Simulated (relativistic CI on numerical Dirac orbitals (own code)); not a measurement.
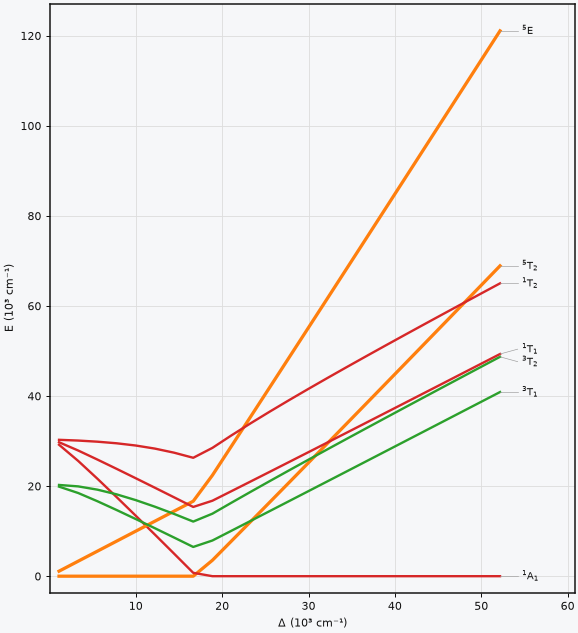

Energies of the terms of d⁶ in an octahedral field as Δ is swept, with B = 1,110 cm⁻¹, C = 3,940 cm⁻¹. Parametric ligand-field model of a d shell (Racah B and C, crystal field, no spin-orbit coupling), computed by exact diagonalisation. Parity subscripts are left off.

Where does the ground state change, and which bands are spin-allowed?

The ground state changes: ⁵T₂ from Δ = 1,110 cm⁻¹, then ¹A₁ from Δ = 18,870 cm⁻¹. This is a change of spin, from S = 2.0 to S = 0.0, between Δ = 16,650 cm⁻¹ and Δ = 18,870 cm⁻¹. At Δ = 18,870 cm⁻¹ the lowest spin-allowed transitions from ¹A₁ go to ¹T₁ at 16,800 cm⁻¹ (597 nm), ¹T₂ at 28,500 cm⁻¹ (351 nm) and ¹E at 35,300 cm⁻¹ (283 nm).
